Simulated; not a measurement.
**4 CH3CH2OH in a periodic box: molecular dynamics**

The plan is to see how the packed molecules move, order and perhaps react. The start is relaxed first. Runs: 300 steps of 0.5 fs under a Langevin thermostat at 1000 K; 400 steps of 0.5 fs under a Langevin thermostat and barostat at 1000 K and 1 GPa. The molecules were packed at random to 0.607 g/cm³.

All numbers below are computed with an electronic-structure code (DFT PBEsol, plane waves, PAW, scalar-relativistic, no spin polarisation).

## Step 1: Starting point

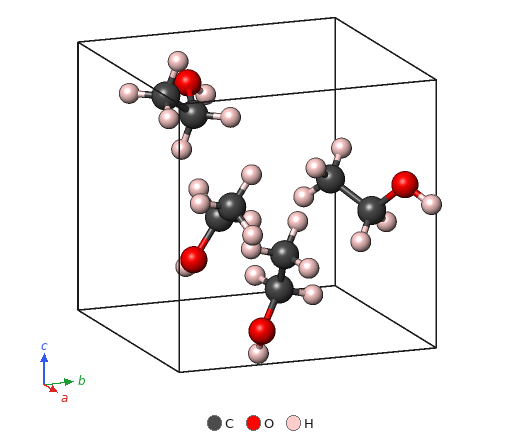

Start, viewed slightly off an axis; carbon dark grey, oxygen red, hydrogen pink. Each atom of the cell is drawn once.

The coordinates stand in the first input below.

## Step 2: Preparing the start

File input.yaml:

```yaml
accuracy: low
crystal:
  lattice:
    - [7.960219, 0.0, 0.0]
    - [0.0, 7.960219, 0.0]
    - [0.0, 0.0, 7.960219]
  atoms:
    - { symbol: C, position: [0.1026217, 0.7355695, 0.1462154] }
    - { symbol: C, position: [-0.0049962, 0.7568253, -0.0088407] }
    - { symbol: O, position: [0.0707815, 0.6600437, -0.1393026] }
    - { symbol: H, position: [0.0023908, 0.6729758, -0.2395268] }
    - { symbol: H, position: [-0.1337097, 0.7135722, 0.0163152] }
    - { symbol: H, position: [-0.0119451, 0.890195, -0.0439843] }
    - { symbol: H, position: [0.0508535, 0.8071621, 0.2513795] }
    - { symbol: H, position: [0.1084842, 0.6031656, 0.1815056] }
    - { symbol: H, position: [0.2301044, 0.779579, 0.1212776] }
    - { symbol: C, position: [0.6619832, 0.0529514, 0.9309353] }
    - { symbol: C, position: [0.5823431, 0.1930993, 0.8304771] }
    - { symbol: O, position: [0.425705, 0.2315981, 0.9086539] }
    - { symbol: H, position: [0.3735969, 0.3216271, 0.8448654] }
    - { symbol: H, position: [0.6652243, 0.3035493, 0.8289516] }
    - { symbol: H, position: [0.5637026, 0.1531445, 0.699607] }
    - { symbol: H, position: [0.7832277, 0.0174698, 0.8770303] }
    - { symbol: H, position: [0.6813497, 0.0932659, 1.0605896] }
    - { symbol: H, position: [0.5799485, -0.0569606, 0.9313985] }
    - { symbol: C, position: [0.441846, 0.396299, 0.4339653] }
    - { symbol: C, position: [0.270653, 0.4157438, 0.3540236] }
    - { symbol: O, position: [0.2704631, 0.3162459, 0.2049285] }
    - { symbol: H, position: [0.1608208, 0.3279991, 0.1526803] }
    - { symbol: H, position: [0.1723081, 0.3738561, 0.4414566] }
    - { symbol: H, position: [0.2466365, 0.5485546, 0.3247777] }
    - { symbol: H, position: [0.4500557, 0.4700143, 0.5495662] }
    - { symbol: H, position: [0.4649964, 0.2644642, 0.4638684] }
    - { symbol: H, position: [0.5392367, 0.4389555, 0.3473279] }
    - { symbol: C, position: [0.6968947, 0.680289, 0.5719819] }
    - { symbol: C, position: [0.8037211, 0.7983244, 0.4683885] }
    - { symbol: O, position: [0.912001, 0.884904, 0.5820049] }
    - { symbol: H, position: [0.9811803, 0.9611094, 0.516458] }
    - { symbol: H, position: [0.8766765, 0.7270821, 0.3752603] }
    - { symbol: H, position: [0.7234073, 0.8870251, 0.3994486] }
    - { symbol: H, position: [0.6106417, 0.6097848, 0.4916419] }
    - { symbol: H, position: [0.7768497, 0.5916427, 0.6395066] }
    - { symbol: H, position: [0.6237624, 0.7513959, 0.6636662] }
basis:
  ecutwfc: 420.0
kpoints:
  mp_grid: { grid: [1, 1, 1] }
hamiltonian:
  xc: pbesol
scf:
  occupations: { method: fermi_dirac, width: 0.05 }
  lower_state_search: "off"
relax:
  f_tol: 0.3
  max_steps: 15
  adjacent_minimum: "off"
output:
  write_density: true
  write_potential: true
  elf: true
  volumetric_format: npy
```

On the command line:

```bash
$ dft run input.yaml --threads 1 --pin off --max-ram 3072MiB --backend cpu --events-out ev --progress --plain --runs-dir out
```

Log, cut to the lines that bear on the results:

```text
Warning: RAYON_NUM_THREADS=1 ignored (pool sized by the plan → 1); use --threads N
[...]
Pseudopotentials: kind: paw
Pseudopotential: C, paw, valence charge 4, recommended cutoff 420 eV (normal), C.paw
Pseudopotential: O, paw, valence charge 6, recommended cutoff 420 eV (normal), O.paw
Pseudopotential: H, paw, valence charge 1, recommended cutoff 420 eV (normal), H.paw
Functional definition: PBEsol
[...]
Crystal: 36 atoms, lattice volume = 504.400 Å³
Basis set: ecut = 420 eV, 9795 PW (Γ), exchange–correlation on 108×108×108 points (8 copies of the dense FFT grid, shifted against one another)
Bands: 76, of which v1, the nominal top of the filled ones, is band 40 counted from 1 (39 counted from 0)
Symmetry: 1 space group operations
[...]
SCF iter   1: F=—  HF=-4594.378099 eV  |F-HF|=—  |Δ(HF+E_count)|=         —  Δρ=4.20e-3  dr2=1.44e-1  ethr=1.77e-3  ⟨swp⟩=6.0  Hψ=357  notcnv=0  defer=12
[...]
relax step   1: F+E_penalty+E_count = -4594.38284036 eV  Δ(F+E_penalty+E_count) = +0.000e0 eV  max|allowed force component| = 6.765e-1 eV/Å  Δτ_max = 0.0000 Å  (6 SCF iters, dr2 threshold 1.00e-4 eV, accepted)
[...]
relax step   2: F+E_penalty+E_count = -4594.68788332 eV  Δ(F+E_penalty+E_count) = -3.050e-1 eV  max|allowed force component| = 3.536e-1 eV/Å  Δτ_max = 0.1950 Å  (9 SCF iters, accepted)
[...]
relax step   3: F+E_penalty+E_count = -4594.85525135 eV  Δ(F+E_penalty+E_count) = -1.674e-1 eV  max|allowed force component| = 2.736e-1 eV/Å  Δτ_max = 0.2000 Å  (8 SCF iters, accepted)
[...]
SCF iter   4: F=—  HF=-4594.949259 eV  |F-HF|=—  |Δ(HF+E_count)|=   1.06e-3  Δρ=6.19e-4  dr2=1.32e-3  ethr=7.31e-6  ⟨swp⟩=2.0  Hψ=86  notcnv=0  defer=30
```

## Step 3: The output, continued: start relaxed

Output, continued:

```text
SCF iter   5: F=—  HF=-4594.949175 eV  |F-HF|=—  |Δ(HF+E_count)|=   8.45e-5  Δρ=1.52e-4  dr2=1.33e-4  ethr=1.16e-6  ⟨swp⟩=2.0  Hψ=128  notcnv=0  defer=30
SCF iter   6: F=—  HF=-4594.949586 eV  |F-HF|=—  |Δ(HF+E_count)|=   4.11e-4  Δρ=3.95e-5  dr2=1.43e-5  ethr=1.16e-7  ⟨swp⟩=2.0  Hψ=81  notcnv=0  defer=30
SCF iter   7: F=—  HF=-4594.949525 eV  |F-HF|=—  |Δ(HF+E_count)|=   6.06e-5  Δρ=1.21e-5  dr2=1.11e-6  ethr=1.25e-8  ⟨swp⟩=2.0  Hψ=86  notcnv=0  defer=30
SCF iter   8: F=—  HF=-4594.949526 eV  |F-HF|=—  |Δ(HF+E_count)|=   3.04e-7  Δρ=8.77e-6  dr2=3.19e-7  ethr=9.69e-10  ⟨swp⟩=2.0  Hψ=86  notcnv=0  defer=30
SCF iter   9: F=-4594.949526 eV  HF=-4594.949526 eV  |F-HF|=1.84e-8  |Δ(HF+E_count)|=   7.39e-8  Δρ=2.46e-6  dr2=2.86e-8  ethr=8.77e-11  ⟨swp⟩=10.0  Hψ=371  notcnv=0
SCF 4 converged in 9 iterations: F = -4594.949526 eV  dr2 = 2.86e-8
relax step   4: F+E_penalty+E_count = -4594.94952558 eV  Δ(F+E_penalty+E_count) = -9.427e-2 eV  max|allowed force component| = 2.335e-1 eV/Å  Δτ_max = 0.1934 Å  (9 SCF iters, accepted)
NSCF: frozen V_eff on 1 k-points
the band table was solved once a step of the walk had ended and its energy, with any forces and stress, was formed, with the checks that follow a solve (563 applications of the Hamiltonian). They found nothing against the state; the energy, forces and stress were not computed again (output.eigenvalues in the input reference)
WARN: The input density's exchange-correlation potential varies sharply where the density is thin. Do not read a vacuum level from v_tot or v_xc, or from such a field of the output density. On a cell that repeats whose density bears no net charge and no dipole along the vacuum's axis use v_es (v_loc + v_h of the components); under efield.dipole_correction with no amplitude use v_es + v_field, which holds any external_charges[].barrier, or the levels of the report's work_function block, which leave it out; under a non-zero efield.amplitude the vacuum is tilted and has no level; on a cell that repeats and bears such a dipole with no correction it is tilted too, and efield.dipole_correction with no amplitude gives each side of its ramp a level where efield: is served; in a cell that repeats whose density bears a net charge (total_charge, or a fill off its count) it is curved and has none; of a slab under crystal.periodic whose density bears no net charge use v_es, which has a level on each side, short of where the two are joined; of another it falls or rises all the way out and has none; of a slab beside external_charges read slab_vacuum_level instead, which it has where they leave it neutral. The grid or the basis barely resolves most such structure, and the values can differ between equally converged runs; as a rule a tighter scf.convergence.dr2_threshold does not remove it. Where the density itself ripples (under the LDA too) a higher basis.ecutwfc lessens it. The files hold the spikes' plane waves up to the density's cutoff. Files: v_tot and the like, and their columns of v_z.tsv (output.write_potential); v_xc and the like, and their columns of v_comp_z.tsv (output.write_potential_components); where files of the output density stand in their place, no point of their own thin density is over the threshold below, and this is of outcome.potential() and, of a run that writes arrays (npy), the arrays of these names. Measured: with its Gaussian average of σ = 0.25 Å subtracted twice, the exchange-correlation potential is over 0.1 eV at 8608 of the grid points where the equally averaged density (valence and model cores) is under 1e-3 e/Å³, and 2.66 eV at the most among them, at an averaged density of 3.5e-4 e/Å³. See output.write_potential in the manual, Limitations
SCF converged after 9 iterations
Free energy (F): -4594.949526 eV
Harris-Foulkes:  -4594.949526 eV  (|F-HF|=1.84e-8)
Internal energy: -4594.949526 eV  (E = F + TS)
E sigma→0 (E₀):  -4594.949526 eV
Fermi energy:    -0.611603 eV
--- Per-component energies (eV) ---
  E_band       = -756.659365
  E_kinetic    = 1755.649666
  E_local      = -6657.770133  (includes V_loc(G=0)·N_el)
  E_nonlocal   = 449.892973
  E_hartree    = 2513.863059
  E_xc         = -879.700941
  E_vxc        = -1116.197680  (∫ρ·V_xc dr)
  E_paw        = -1387.143770  (= ΣΔE_a)
  E_vpaw       = -215.942990  (= ΣTr[D̂ρ^β])
  E_aug_tail   = -0.021746  (compensation charges beyond the density's cutoff)
  E_ewald      = -390.028589
  E_core_change = 0.309956  (= ΣΔE_core)
  E_smearing   = -0.000000  (= −TS)
  E_closure    = -0.000000  (closes the sum)
  Σ components = -4594.949526   (vs F -4594.949526, Δ=0.00e0)
--- Forces (eV/Å), atoms counted from 1 ---
  atom   1  C      0.09838340     0.02392949     0.04331982
  atom   2  C     -0.01107476    -0.09040278    -0.09064900
  atom   3  O     -0.14116923     0.23346982    -0.14218989
  atom   4  H      0.09910490    -0.16795601     0.15539422
  atom   5  H      0.09080914     0.03000496     0.01572752
  atom   6  H      0.03034685    -0.02363166     0.03361887
  atom   7  H      0.01623460     0.00590570    -0.04240160
  atom   8  H     -0.00488062     0.01480953    -0.04109680
  atom   9  H     -0.06028661    -0.01802896     0.01023558
  atom  10  C     -0.01914963     0.01508143     0.02940516
  atom  11  C      0.01541605     0.03381525    -0.00247622
  atom  12  O      0.03683603     0.03838794    -0.13815520
  atom  13  H      0.01856078    -0.07146198     0.04577262
  atom  14  H     -0.05164363    -0.03448898     0.00063968
  atom  15  H      0.00920442     0.01454562     0.06511204
  atom  16  H     -0.01268459    -0.00417003     0.02758737
  atom  17  H     -0.00356769    -0.00777181    -0.02243568
  atom  18  H     -0.01095010     0.01597237    -0.00530924
  atom  19  C      0.05803398     0.02065119    -0.02493086
  atom  20  C     -0.01832260     0.02975369    -0.00731164
  atom  21  O     -0.19983349    -0.01190246    -0.00921396
  atom  22  H      0.14607441    -0.01155527     0.08515706
  atom  23  H      0.02210657    -0.00858148     0.01900260
  atom  24  H     -0.00838581    -0.03360492     0.00381284
  atom  25  H     -0.01174008    -0.04958346    -0.01518111
  atom  26  H     -0.04949665     0.00205283     0.00487823
  atom  27  H     -0.05097313    -0.02670934     0.03726726
  atom  28  C     -0.03074164    -0.16904980     0.14160103
  atom  29  C      0.04393412     0.12607457    -0.14423529
  atom  30  O     -0.15128938    -0.03924843    -0.18466535
  atom  31  H     -0.01809002    -0.02442247    -0.02021305
  atom  32  H     -0.06360301     0.12474530     0.15160144
  atom  33  H      0.18656842    -0.17025247     0.13746196
  atom  34  H      0.08239977     0.10323180     0.05957619
  atom  35  H     -0.10230339     0.20791143    -0.06754468
  atom  36  H      0.06621659    -0.07757852    -0.10925697
  max |Σ_I F_I| component: 9.51e-5 eV/Å
--- Band table (eV) ---
  k-point 0: bands = ["-23.0678", "-22.3319", "-22.1257", "-21.8079", "-15.8936", "-15.5398", "-15.3322", "-15.2808", "-12.2858", "-11.9433", "-11.7504", "-11.5506", "-10.3364", "-9.7961", "-9.5385", "-9.4088", "-8.6638", "-8.3822", "-8.1167", "-8.0078", "-7.4635", "-6.9317", "-6.7065", "-6.5945", "-6.5304", "-6.1370", "-6.0969", "-6.0802", "-5.9723", "-5.7610", "-5.5881", "-5.4149", "-5.3918", "-4.9004", "-4.5286", "-4.4951", "-3.8087", "-3.1350", "-2.8848", "-2.7482", "1.5218", "2.7392", "3.0490", "3.0885", "3.4422", "3.7002", "4.1348", "4.2212", "4.5464", "4.6451", "4.7702", "4.8856", "4.9864", "5.0761", "5.3604", "5.5887", "5.6318", "5.7775", "5.9719", "6.2370", "6.4978", "6.5956", "6.6802", "7.0107", "7.0780", "7.1205", "7.2560", "7.4810", "7.7052", "7.7556", "7.9640", "8.1359", "8.2345", "8.4200", "8.5954", "8.6930"]
--- Relaxed structure (4 steps of the walk, 4 accepted, 0 SCFs on fresh bases) ---
  F+E_penalty+E_count = -4594.94952558 eV   max|allowed force component| = 2.335e-1 eV/Å
  atoms:
    - { symbol: C, position: [0.1192620644348753, 0.7453659855148242, 0.12115056427263021] }
    - { symbol: C, position: [0.015325391020475787, 0.7762184727041694, -0.03376638543478615] }
    - { symbol: O, position: [0.07364071642459842, 0.6710790308867575, -0.16564176048080023] }
    - { symbol: H, position: [0.032815478424349585, 0.7261932504433143, -0.26972866934036066] }
    - { symbol: H, position: [-0.11989214952344367, 0.7510151338766868, -0.007369271550290914] }
    - { symbol: H, position: [0.024565540449110048, 0.9100514557492801, -0.07123688535205674] }
    - { symbol: H, position: [0.07796565426888097, 0.8258621748776707, 0.22581652405880387] }
    - { symbol: H, position: [0.10870447154851456, 0.6134579565803451, 0.16173142752987926] }
    - { symbol: H, position: [0.2529043602276457, 0.7721752225921927, 0.09628513285859079] }
    - { symbol: C, position: [0.6540304370969133, 0.055479341268616054, 0.9314109660492897] }
    - { symbol: C, position: [0.5798930553335768, 0.19477332211780585, 0.826900590511668] }
    - { symbol: O, position: [0.41626103970008876, 0.23043227069650388, 0.8880062653123316] }
    - { symbol: H, position: [0.37620060030648117, 0.33390807604163436, 0.8365079648446789] }
    - { symbol: H, position: [0.6619270428063257, 0.3076301961657861, 0.8335831161592647] }
    - { symbol: H, position: [0.5760064314344818, 0.1554934528465201, 0.6929717460071247] }
    - { symbol: H, position: [0.7771897629286024, 0.018579013942791746, 0.8805593497184461] }
    - { symbol: H, position: [0.669143946736761, 0.09512585373870898, 1.0632004971673963] }
    - { symbol: H, position: [0.5714522935756305, -0.05565950240951975, 0.9296755403668825] }
    - { symbol: C, position: [0.4229976537826464, 0.35165494914619677, 0.451023415238232] }
    - { symbol: C, position: [0.25205793191179027, 0.38823827201524347, 0.3787283355061099] }
    - { symbol: O, position: [0.23844714030005254, 0.29584237670181956, 0.2272357989652874] }
    - { symbol: H, position: [0.14049662003930363, 0.33346326501129764, 0.16406247518775904] }
    - { symbol: H, position: [0.15184151582098368, 0.35282742760492, 0.46922066498572956] }
    - { symbol: H, position: [0.23976115381507546, 0.525137033964635, 0.3561211643190378] }
    - { symbol: H, position: [0.44210835674454996, 0.4206771861766431, 0.5694257545788198] }
    - { symbol: H, position: [0.43882365336265433, 0.21649118566313408, 0.4752730321437611] }
    - { symbol: H, position: [0.5217619166301185, 0.390346476206431, 0.3617190770460032] }
    - { symbol: C, position: [0.6937990504424407, 0.6965508067099551, 0.5809846599851415] }
    - { symbol: C, position: [0.806428895404967, 0.8082074480579406, 0.4783151153768124] }
    - { symbol: O, position: [0.9379160774677456, 0.8696953821180539, 0.5862071308549333] }
    - { symbol: H, position: [1.0114898937758914, 0.9436282276263551, 0.5226616928957603] }
    - { symbol: H, position: [0.8612935823278383, 0.7367791299073794, 0.3714133324906971] }
    - { symbol: H, position: [0.7336361390270844, 0.9154231958088757, 0.42489935624395775] }
    - { symbol: H, position: [0.5930506308610015, 0.6443368951711205, 0.5014408713025562] }
    - { symbol: H, position: [0.7650578919902215, 0.5891653610535125, 0.6341600016899972] }
    - { symbol: H, position: [0.6354528591017654, 0.7668775734223983, 0.6855504084907116] }
```

It took 17 s on 1 thread of Arm Neoverse V1, shared host; peak memory 0.46 GiB.

The steps of the relaxation:

```tsv
step	energy from step 1 (eV/cell)	largest force component (eV/Å)
1	0.0000	0.6765
2	-0.3050	0.3537
3	-0.4724	0.2736
4	-0.5667	0.2335
```

Step 1 is the start.

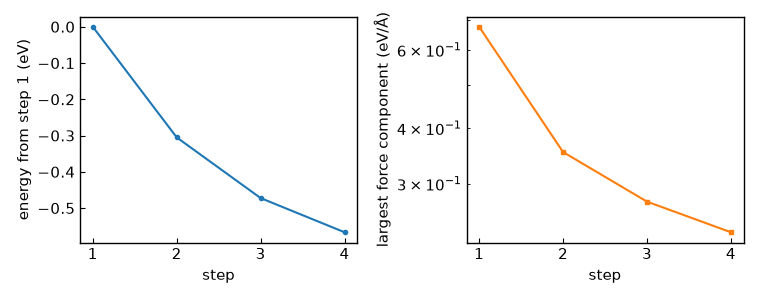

How energy and force went from step to step.

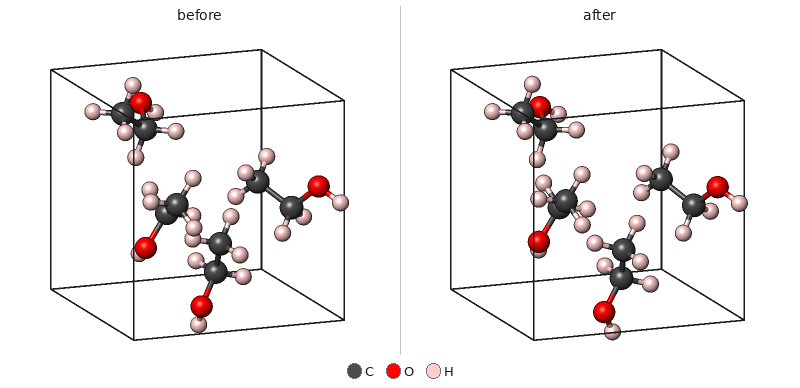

The structure before (left) and after (right), drawn at the same scale. Each atom of the cell is drawn once.

Largest move: H4, 0.54 Å.

## Step 4: Run 1

300 steps of 0.5 fs under a Langevin thermostat at 1000 K, from the relaxed start. H is given a mass of 2.014 u.

File input.yaml:

```yaml
accuracy: low
crystal:
  lattice:
    - [7.960219, 0.0, 0.0]
    - [0.0, 7.960219, 0.0]
    - [0.0, 0.0, 7.960219]
  atoms:
    - { symbol: C, position: [0.11926206, 0.74536599, 0.12115056] }
    - { symbol: C, position: [0.01532539, 0.77621847, -0.03376639] }
    - { symbol: O, position: [0.07364072, 0.67107903, -0.16564176] }
    - { symbol: H, position: [0.03281548, 0.72619325, -0.26972867] }
    - { symbol: H, position: [-0.11989215, 0.75101513, -0.00736927] }
    - { symbol: H, position: [0.02456554, 0.91005146, -0.07123689] }
    - { symbol: H, position: [0.07796565, 0.82586217, 0.22581652] }
    - { symbol: H, position: [0.10870447, 0.61345796, 0.16173143] }
    - { symbol: H, position: [0.25290436, 0.77217522, 0.09628513] }
    - { symbol: C, position: [0.65403044, 0.05547934, 0.93141097] }
    - { symbol: C, position: [0.57989306, 0.19477332, 0.82690059] }
    - { symbol: O, position: [0.41626104, 0.23043227, 0.88800627] }
    - { symbol: H, position: [0.3762006, 0.33390808, 0.83650796] }
    - { symbol: H, position: [0.66192704, 0.3076302, 0.83358312] }
    - { symbol: H, position: [0.57600643, 0.15549345, 0.69297175] }
    - { symbol: H, position: [0.77718976, 0.01857901, 0.88055935] }
    - { symbol: H, position: [0.66914395, 0.09512585, 1.0632005] }
    - { symbol: H, position: [0.57145229, -0.0556595, 0.92967554] }
    - { symbol: C, position: [0.42299765, 0.35165495, 0.45102342] }
    - { symbol: C, position: [0.25205793, 0.38823827, 0.37872834] }
    - { symbol: O, position: [0.23844714, 0.29584238, 0.2272358] }
    - { symbol: H, position: [0.14049662, 0.33346327, 0.16406248] }
    - { symbol: H, position: [0.15184152, 0.35282743, 0.46922066] }
    - { symbol: H, position: [0.23976115, 0.52513703, 0.35612116] }
    - { symbol: H, position: [0.44210836, 0.42067719, 0.56942575] }
    - { symbol: H, position: [0.43882365, 0.21649119, 0.47527303] }
    - { symbol: H, position: [0.52176192, 0.39034648, 0.36171908] }
    - { symbol: C, position: [0.69379905, 0.69655081, 0.58098466] }
    - { symbol: C, position: [0.8064289, 0.80820745, 0.47831512] }
    - { symbol: O, position: [0.93791608, 0.86969538, 0.58620713] }
    - { symbol: H, position: [1.01148989, 0.94362823, 0.52266169] }
    - { symbol: H, position: [0.86129358, 0.73677913, 0.37141333] }
    - { symbol: H, position: [0.73363614, 0.9154232, 0.42489936] }
    - { symbol: H, position: [0.59305063, 0.6443369, 0.50144087] }
    - { symbol: H, position: [0.76505789, 0.58916536, 0.63416] }
    - { symbol: H, position: [0.63545286, 0.76687757, 0.68555041] }
basis:
  ecutwfc: 420.0
kpoints:
  mp_grid: { grid: [1, 1, 1] }
hamiltonian:
  xc: pbesol
scf:
  occupations: { method: fermi_dirac, width: 0.05 }
  lower_state_search: "off"
md:
  timestep: 0.5
  n_steps: 300
  ensemble: nvt_langevin
  temperature: 1000.0
  initial_velocities: maxwell_boltzmann
  seed: 857964
  friction: 0.02
  masses: [{ species: H, mass: 2.014 }]
```

On the command line:

```bash
$ dft run input.yaml --threads 1 --pin off --max-ram 3072MiB --backend cpu --events-out ev --progress --plain --runs-dir out
```

Log, cut to the lines that bear on the results:

```text
Warning: md: disabling space-group detection — thermal motion breaks the input geometry's symmetry, so no spatial operation reduces the k-mesh or symmetrises the density; time reversal is kept, so that k and −k are solved as one point where they differ and the mesh holds both, and exact [...]
Warning: RAYON_NUM_THREADS=1 ignored (pool sized by the plan → 1); use --threads N
[...]
[... 3 set-up lines as earlier in the session ...]
[...]
Bands: 76, of which v1, the nominal top of the filled ones, is band 40 counted from 1 (39 counted from 0)
[... 1 set-up line as earlier in the session ...]
k-points: 1
[...]
SCF iter   1: F=—  HF=-4594.952012 eV  |F-HF|=—  |Δ(HF+E_count)|=         —  Δρ=4.44e-3  dr2=1.60e-1  ethr=1.77e-3  ⟨swp⟩=6.0  Hψ=360  notcnv=0  defer=11
[...]
md step     0: t =     0.00 fs  T =   972.2 K  F+E_penalty+E_count = -4594.94952557 eV  E_kin = 4.524100 eV  (9 SCF iters)
[...]
md step     2: t =     1.00 fs  T =   933.1 K  F+E_penalty+E_count = -4594.77885151 eV  E_kin = 4.342132 eV  (8 SCF iters)
[...]
md step     3: t =     1.50 fs  T =   851.8 K  F+E_penalty+E_count = -4594.58996417 eV  E_kin = 3.963698 eV  (8 SCF iters)
```

## Step 5: The log goes on: dynamics from the start

The log, continued, cut to the lines that bear on the results:

```text
md step     4: t =     2.00 fs  T =   831.0 K  F+E_penalty+E_count = -4594.36408508 eV  E_kin = 3.866985 eV  (8 SCF iters)
[...]
md step    21: t =    10.50 fs  T =   700.7 K  F+E_penalty+E_count = -4592.35908628 eV  E_kin = 3.260425 eV  (6 SCF iters)
[...]
md step    38: t =    19.00 fs  T =   870.1 K  F+E_penalty+E_count = -4592.80378537 eV  E_kin = 4.048729 eV  (6 SCF iters)
[...]
  atom   3  O     -0.38429192    -0.23295542     1.43664553
  atom   4  H      0.04833946    -0.67595330    -0.61520083
  atom   5  H     -1.81589916    -0.05760489    -0.35365843
  atom   6  H     -0.68094619    -1.86024506     0.37890716
  atom   7  H      0.79917594     0.51576599    -0.79535898
  atom   8  H     -0.02631809     2.29034296    -0.23563267
[...]
--- MD trajectory: 300 steps, t = 0.0 → 150.0 fs ---
  final state: T = 1116.0 K   F+E_penalty+E_count = -4591.73480414 eV   E_kin = 5.192936 eV
```

Run time: 12 min. Hardware: 1 thread of Arm Neoverse V1, shared host; peak memory 0.48 GiB.

[end of part 1 of 3]
